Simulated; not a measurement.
**Si2Cl3: one candidate structure**

Where does Si2Cl3 go from the start given, La2O3 type (P321, No. 150)?

Computed with an electronic-structure code (DFT PBE, scalar-relativistic, plane waves, PAW, unless a step's input says otherwise).

## (1) The system as given

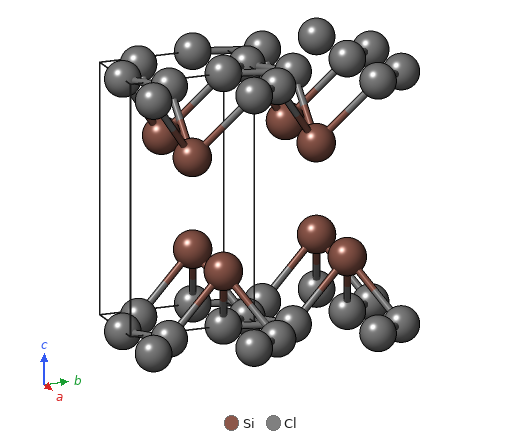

The starting structure, seen slightly off an axis (silicon brown, chlorine grey). 2×2×1 cells are drawn. Atoms on the faces are drawn again on the opposite ones.

Coordinates:

```xyz
5
Lattice="4.2169 0.0000 0.0000 -2.1085 3.6520 0.0000 0.0000 0.0000 6.5668" Properties=species:S:1:pos:R:3 pbc="T T T"
Si    0.0000    2.4346    1.6417
Si    2.1085    1.2173    4.9251
Cl    0.5271    0.9130    0.0000
Cl    3.1627    0.0000    0.0000
Cl   -1.5813    2.7390    0.0000
```

## (2) A first look at the start

input.yaml reads:

```yaml
crystal:
  lattice:
    - [4.2169105996, 0.0, 0.0]
    - [-2.1084552998, 3.6519517047, 0.0]
    - [0.0, 0.0, 6.5667919607]
  atoms:
    - { symbol: Si, position: [0.3333333333, 0.6666666667, 0.25] }
    - { symbol: Si, position: [0.6666666667, 0.3333333333, 0.75] }
    - { symbol: Cl, position: [0.25, 0.25, 0.0] }
    - { symbol: Cl, position: [0.75, 0.0, 0.0] }
    - { symbol: Cl, position: [0.0, 0.75, 0.0] }
basis:
  ecutwfc: 420
kpoints:
  mp_grid: { grid: [6, 6, 4] }
hamiltonian:
  xc: pbe
scf:
  occupations: { method: gaussian, width: 0.1 }
  lower_state_search: "off"
output:
  forces: true
  stress: true
  eigenvalues: true
```

Run with:

```
$ dft run input.yaml --threads 1 --pin off --max-ram 2560MiB --backend cpu --events-out ev --progress --plain --runs-dir out
```

The log of the run, cut to the lines that bear on the results:

```text
Warning: RAYON_NUM_THREADS=1 ignored (pool sized by the plan → 1); use --threads N
[...]
Pseudopotentials: kind: paw
Pseudopotential: Si, paw, valence charge 4, recommended cutoff 420 eV (normal), Si.paw
Pseudopotential: Cl, paw, valence charge 7, recommended cutoff 420 eV (normal), Cl.paw
Functional definition: PBE
[...]
Crystal: 5 atoms, lattice volume = 101.128 Å³
Basis set: ecut = 420 eV, 1947 PW (Γ), exchange–correlation on 60×60×90 points (8 copies of the dense FFT grid, shifted against one another)
Bands: 20, of which v1, the nominal top of the filled ones, is band 15 counted from 1 (14 counted from 0)
Symmetry: 6 space group operations
Space group: P321 (ITA 150), of the structure as read, at distance tolerance 4.7e-5 Å
[...]
Fermi energy:    7.381851 eV
[...]
--- Forces (eV/Å), atoms counted from 1 ---
  atom   1  Si    -0.00000000    -0.00000000     1.61558561
  atom   2  Si    -0.00000000     0.00000000    -1.61558561
  atom   3  Cl     9.47959629    16.41914241    -0.00000000
  atom   4  Cl   -18.95919258     0.00000000     0.00000000
  atom   5  Cl     9.47959629   -16.41914241    -0.00000000
[...]
--- Stress (GPa, compression-positive) ---
       72.606292      -0.000000      -0.000000
       -0.000000      72.606292       0.000000
       -0.000000       0.000000       5.805512
  P = ⅓ Tr σ = 50.3394 GPa (503.394 kbar)
--- Band table (eV; the first three rows and the last of 24) ---
  k-point 0: bands = ["-19.2348", "-9.9694", "-9.9694", "-7.2014", "-5.5155", "-3.7551", "-3.7551", "0.5143", "0.9256", "1.5087", "1.5087", "3.6709", "7.6291", "7.6291", "8.7436", "9.2951", "9.8635", "9.8635", "10.0568", "10.0568"]
[...]
```

It took 2.4 s on 1 thread of Intel Xeon 6975P-C (Granite Rapids), shared host; peak memory 0.36 GiB.

Read-out: pressure 50.3 GPa, largest force 18.96 eV/Å, gap on this mesh none (metal). Stress or forces are large, so a loose relaxation on a coarse mesh comes first.

(Part 1 of 3 ends here.)
